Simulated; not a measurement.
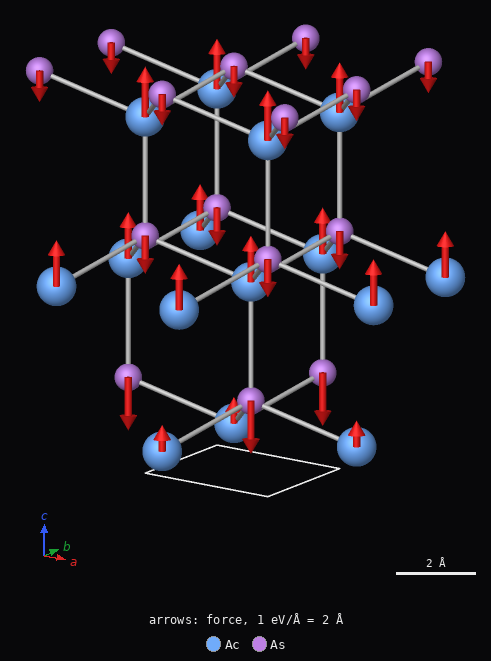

Starting geometry of a slab of composition AcAs (cut from the F-43m phase) with the computed forces as red arrows. A ball-and-stick model of the cell of the calculation, outlined in the plane, without the vacuum, seen slightly off an axis.

The slab is the (1 1 1) face of AcAs.

Level of theory: DFT PBE, scalar-relativistic, plane waves, PAW. (plane-wave cutoff 600 eV; k-point mesh 6 × 6 × 1; occupations gaussian; smearing width 0.05 eV; no spin polarisation; dipole correction; atoms relaxed in a fixed cell; force threshold 0.02 eV/Å; at most 60 steps)

Is this structure relaxed? If not, where do the atoms go?

Answer. It isn't relaxed: the largest force vector, on an As atom, is 0.68 eV/Å. The final displacements follow the starting forces only in part (cosine between the two patterns 0.60). The atom that moves furthest relative to the structure's centre is an As atom (0.27 Å along the normal (−c)). By element the largest moves are As 0.27 Å, Ac 0.23 Å. The lattice vectors keep their values. Some distances before and after: Ac–As 3.054 → 3.182 Å, Ac–As 3.054 → 3.136 Å, Ac–As 3.054 → 2.973 Å. Among the angles between lasting bonds that change: As–Ac–As 109.5° → 104.4°, As–Ac–As 109.5° → 114.0°, Ac–As–Ac 109.5° → 114.0°. After 2 accepted moves (3 points after the start) the energy has fallen by 0.141 eV per cell of the calculation. Largest force component: 0.68 eV/Å at the start, 0.013 eV/Å at the end. 1 step only repeated the SCF at the same geometry.

The PBE relaxation behind this (6 atoms in its input) took 2.4 min of wall time on 2 threads of Arm Neoverse V1, with a peak memory of 1.9 GiB. Launch command: `dft run input.yaml --threads 2 --pin off --max-ram 4096MiB --backend cpu --events-out ev --progress --plain --runs-dir out`. The host was shared, and the program was a development build.
